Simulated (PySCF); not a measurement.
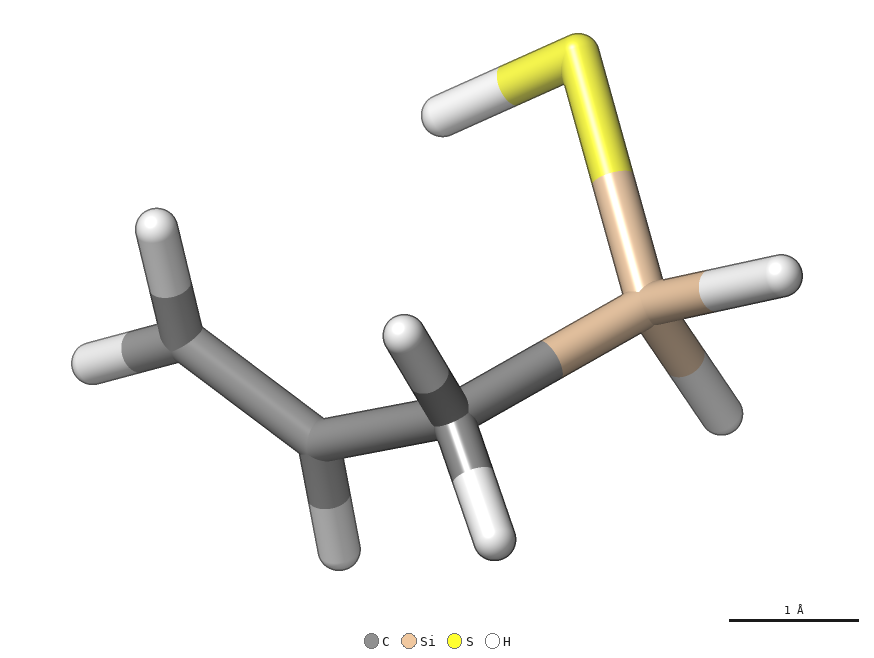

Rendered structure (stick style).

Identify the structure.

It has 13 atoms: 3 carbon, 8 hydrogen, 1 sulfur and 1 silicon (C₃H₈SSi). As SMILES it reads `C=CC[SiH2]S`. It has no ring. Among its groups: alkene, Si–H bond. This geometry has C1 symmetry. Coordination: 2 C trigonal planar; 1 C tetrahedral; 1 Si tetrahedral; 1 S bent.

The parts below concern this one geometry. Atoms keep their numbers from picture to picture. Computed geometry: PBE0-D3(BJ)/def2-SVP optimisation. No frequency run is at hand to confirm it as a minimum.

## Geometry

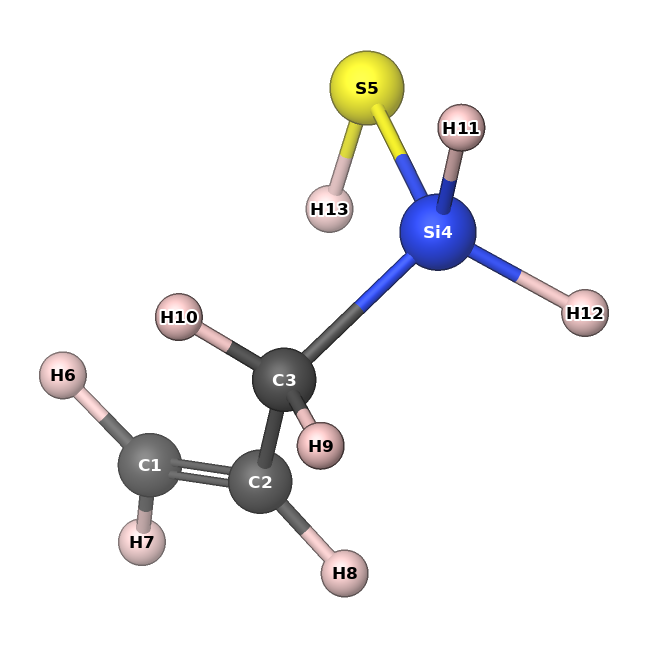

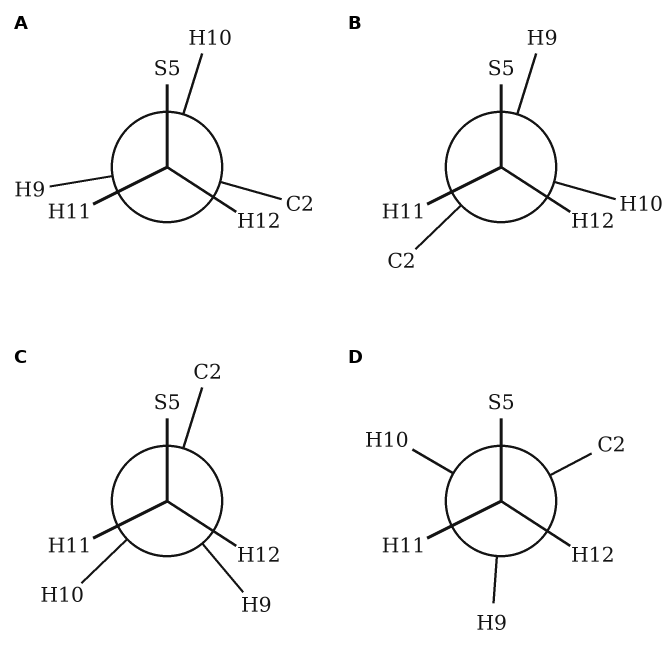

Distant atoms are faded towards the background colour. Bonds that would overlap in a projection are set slightly apart. No frequency run is at hand to confirm it as a minimum.

**Which Newman projection shows the view along Si4–C3, with Si4 in front?**

D. The torsion angle S5–Si4–C3–C2 is 62°, synclinal (gauche).

## Core levels

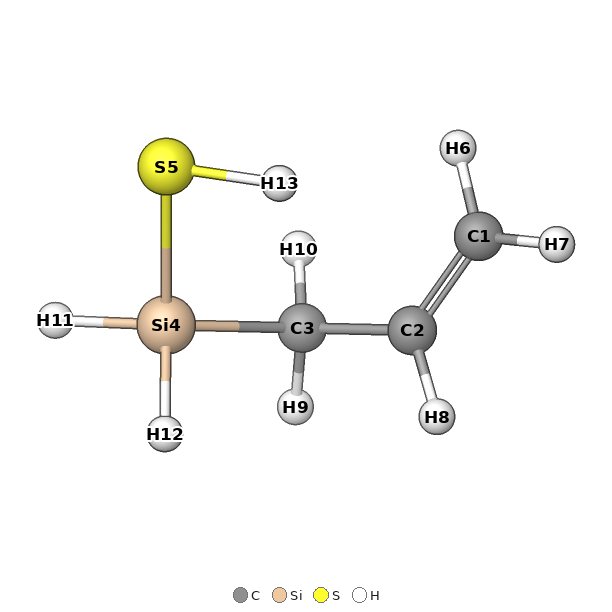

No frequency run is at hand to confirm it as a minimum. Method: delta-SCF UKS SCAN, pcX-2 on the ionised atom, pcseg-1 elsewhere, non-relativistic (PySCF 2.14.0).

Give the core-electron binding energies (to vacuum; p and d levels without spin–orbit splitting) of C1 1s, C2 1s, C3 1s, Si4 1s, Si4 2p, S5 1s, S5 2p.

```tsv
atom	level	binding energy (eV)
C1	1s	290.1
C2	1s	290.7
C3	1s	290.5
Si4	1s	1842.5
Si4	2p	107.3
S5	1s	2469.2
S5	2p	169.6
```

## Dipole moment

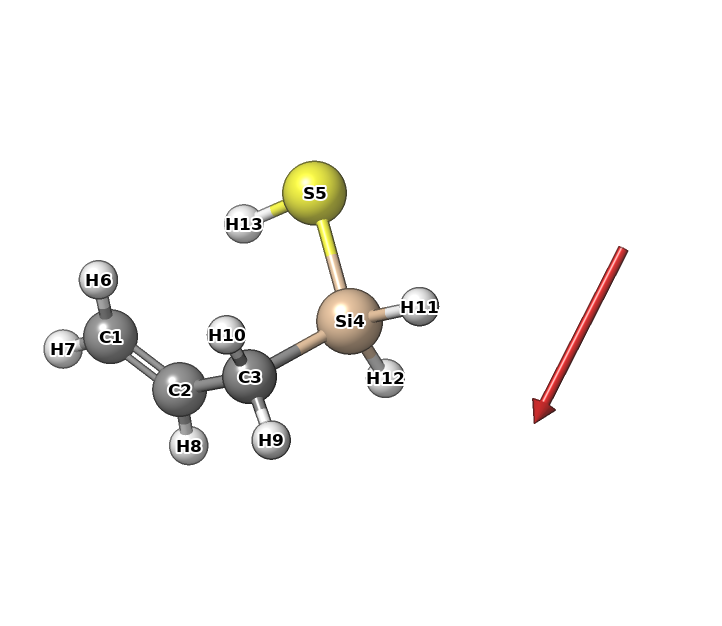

The arrow beside the molecule shows the direction of the dipole moment, from the negative to the positive end (its length means nothing). No frequency run is at hand to confirm it as a minimum. Method: PBE0/def2-SVP, gas phase (PySCF 2.14.0).

**Estimate the dipole moment.**

1.75 D; it points from the side of S5 to the side of H8 (the outermost atoms at the two ends).

## Excitation

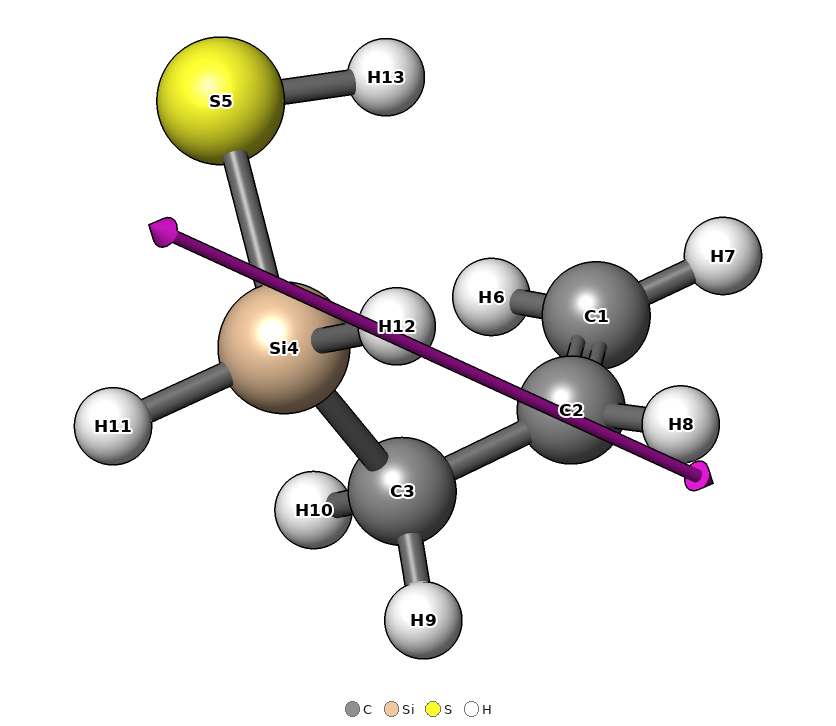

The double arrow shows the direction of the transition dipole to excited singlet state 7 (its length means nothing). No frequency run is at hand to confirm it as a minimum. Properties computed with TDDFT PBE0/def2-TZVP, vertical, gas phase, core orbitals frozen in the response (PySCF 2.14.0).

**How is the transition polarised?**

Close to the long direction C1···S5.

**Where does the transition lie, and how strong is it?**

7.21 eV (172 nm), oscillator strength 0.19, mainly HOMO−1 → LUMO+2 (weight 0.59); transition dipole 2.66 D.

Cost: 4 timed runs behind this (inputs of 13 atoms) needed 21 to 96 s of wall time each, on one thread of Arm Neoverse N1. For example: TDDFT PBE0/def2-SVP, 21 s; TDDFT PBE0/def2-TZVP, 52 s; PBE0-D3(BJ)/def2-SVP geometry optimisation, 96 s. The times give a sense of scale, and aren't a controlled comparison. The hosts were shared with other jobs, which can slow a run.
